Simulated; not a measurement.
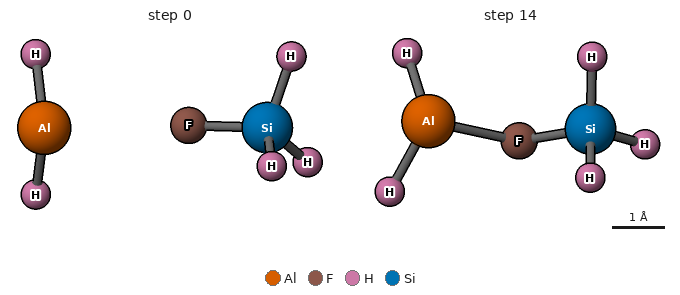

The structure of AlSiH5F (multiplicity 2) before (left) and after (right) a relaxation, at one scale.

The picture is a ball-and-stick view, seen face on.

The run was meant to prepare an end point of a later path (reaction) calculation, from a guessed geometry; whether the relaxed structure still is that end point isn't judged here.

Method: UKS PBE0-D4/6-31G* in the program.

Input
```yaml
crystal:
  periodic: [false, false, false]
  atoms:
    - { symbol: Al, position_ang: [-0.000903, 0.616502, -0.461057] }
    - { symbol: F, position_ang: [0.003113, -0.299456, 2.271013] }
    - { symbol: H, position_ang: [1.379599, -0.163014, -0.741585] }
    - { symbol: H, position_ang: [-1.380574, -0.165394, -0.738994] }
    - { symbol: Si, position_ang: [0.000627, -0.051849, 3.859119] }
    - { symbol: H, position_ang: [-0.76281, -1.150141, 4.503438] }
    - { symbol: H, position_ang: [1.406055, -0.044061, 4.338241] }
    - { symbol: H, position_ang: [-0.645107, 1.257415, 4.132026] }
magnetization:
  spin_polarized: true
  initial_magnetization: 1
basis:
  gaussian: { orbitals: "6-31G*" }
hamiltonian:
  xc: pbe0
  dispersion: d4
relax:
  f_tol: 0.03
  max_steps: 50
```

Command:
```bash
dft run input.yaml --threads 1 --pin off --max-ram 2048MiB --backend cpu --events-out ev --progress --plain --runs-dir out
```

> What changed between the two?

The energy falls by 5.82 kcal/mol in 13 accepted moves (14 points after the start). The largest force component goes from 0.78 to 0.019 eV/Å. The line search rejected the trial step at point 13 of the run, counted from 0. The atom that moves furthest after the best rigid fit is Al1 (0.88 Å). Largest moves by element: Al 0.88 Å, H 0.80 Å, F 0.58 Å, Si 0.33 Å. Among the contacts that change: Al1–Si5 4.372 → 3.181 Å, Al1–F2 2.882 → 2.058 Å, F2–Si5 1.607 → 1.675 Å, Si5–H8 1.485 → 1.479 Å. New bonds form, among them: Al1–F2 (2.88 → 2.06 Å). Among the angles between lasting bonds that change: F2–Si5–H6 108.4° → 102.8°, H7–Si5–H8 110.3° → 113.2°.

Limits of the set-up: the start holds two separate molecules, 2.9 Å apart at their closest, whose relative position is a soft coordinate.

Run time: a run of the PBE0-D4/6-31G* relaxation behind this (8 atoms in its input) took 55 s of wall time on one thread of Arm Neoverse V2, with a peak memory of 0.16 GiB. The host was shared with other jobs. The program was a development build.
